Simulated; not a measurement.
**H10N2O4SiTi: density, localisation and related maps**

Input file:

```
crystal:
  periodic: [false, false, false]
  atoms:
    - {symbol: Si, position_ang: [-1.478848, -0.457084, -0.260789]}
    - {symbol: N, position_ang: [-1.358995, -2.198244, -1.070460]}
    - {symbol: N, position_ang: [-0.950428, 1.180206, 0.520801]}
    - {symbol: H, position_ang: [-0.043291, -1.704198, -0.800358]}
    - {symbol: O, position_ang: [0.231337, -0.730137, -0.337968]}
    - {symbol: Ti, position_ang: [1.211030, 0.822254, 0.422855]}
    - {symbol: O, position_ang: [1.392550, 2.353859, -0.534466]}
    - {symbol: O, position_ang: [1.303906, 1.061501, 2.219828]}
    - {symbol: O, position_ang: [2.758181, -0.040882, 0.067764]}
    - {symbol: H, position_ang: [-2.194877, 0.165058, -1.409857]}
    - {symbol: H, position_ang: [-2.263863, -0.922411, 0.917092]}
    - {symbol: H, position_ang: [-1.664727, -2.290177, -2.029580]}
    - {symbol: H, position_ang: [-1.710703, -2.985188, -0.542327]}
    - {symbol: H, position_ang: [-1.238197, 1.325047, 1.481704]}
    - {symbol: H, position_ang: [-1.190071, 2.016364, 0.000598]}
    - {symbol: H, position_ang: [2.179933, 2.536552, -1.052034]}
    - {symbol: H, position_ang: [2.055204, 0.756772, 2.733387]}
    - {symbol: H, position_ang: [2.961758, -0.889092, -0.325887]}
basis:
  gaussian: {orbitals: def2-TZVPP}
hamiltonian: {xc: pbe0, dispersion: d4}
output: {orbitals: {seedname: orbitals}}
```

Command:

```sh
dft run in.yaml --threads 5 --pin off --events-out ev --progress --plain --max-ram 66560MiB --backend cuda --devices 0, --max-vram 37GiB
```

A transition-state structure; geometry: PBE0-D4/def2-TZVP.

Theory: RKS PBE0-D4/def2-TZVPP.

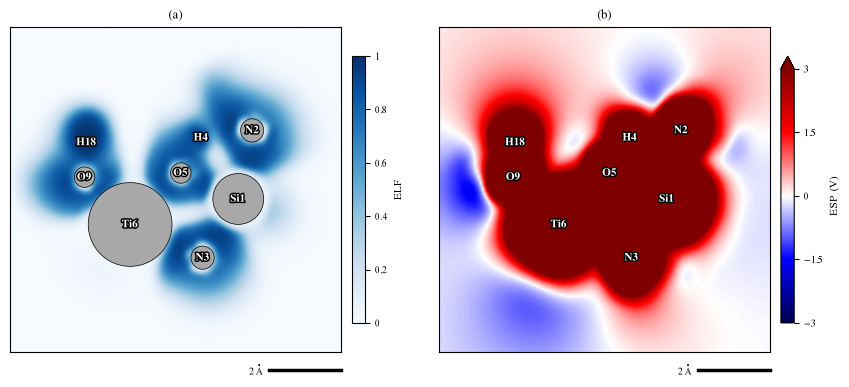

Figure 1. (a) ELF; (b) molecular electrostatic potential on the plane of atoms N3, Ti6 and O9. Grey discs cover the atomic cores in the ELF map.

> Describe what can be read from this map.

- Atoms in the plane: Si, N, H, O and Ti.
- Si–O (1.73 Å): the ELF peaks at about 0.90 between the atoms; a polar covalent bond.
- Ti–O (1.81 Å): the ELF peaks at about 0.85 in the valence shell of O, 0.5 Å from its nucleus, and is about 0.25 at the midpoint.
- Si–N (1.89 Å): the ELF peaks at about 0.95 between the atoms, as expected for a polar covalent bond.
- Ti–N (2.19 Å): the ELF peaks at about 0.90 in the valence shell of N, 0.8 Å from its nucleus, and is about 0.30 at the midpoint.
- Ti–Si (3.06 Å): the ELF is about 0.15 at the midpoint.
- The ELF also peaks beside N2, away from the bonds: lone-pair regions.
- In this plane, outside the dense part of the molecule, the potential is most negative (−1.6 V) near O9.

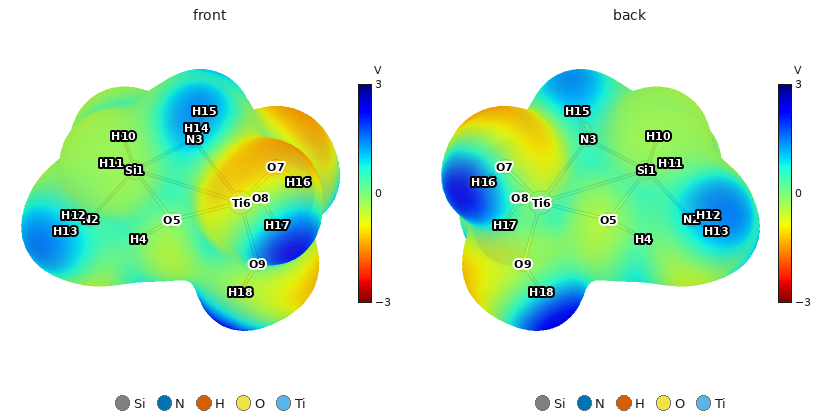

Figure 2. The electrostatic potential painted on the density surface at 0.002 e/bohr³, seen from the front and from behind; red is negative and blue positive.

> Where is the surface potential most negative and most positive?

The most negative region (about −1.4 V, or −32 kcal/mol for a unit charge) lies over O7 and O8, the most positive (about +2.3 V, or +53 kcal/mol for a unit charge) over H16 and H18.

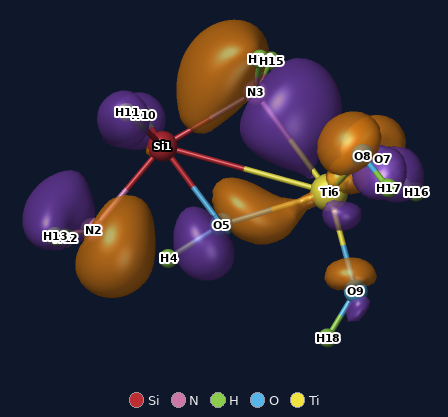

Figure 3. The HOMO−1 at ±0.1 Å⁻³ᐟ² (orange and purple are the two phases), seen at a tilt.

> Where does this orbital lie, and at what energy?

By Hirshfeld shares it lies mainly on N3 (about 30 %), N2 (about 15 %), O5 (about 10 %), Ti6 (about 10 %) and Si1 (about 5 %). Its energy is −8.09 eV.

The PBE0-D4/def2-TZVPP run behind this (18 atoms in its input) took 10 s (wall time) on one NVIDIA H100 GPU, with 5 threads of AMD EPYC 7R13. The host and GPU were shared with other jobs. The program was a development build.
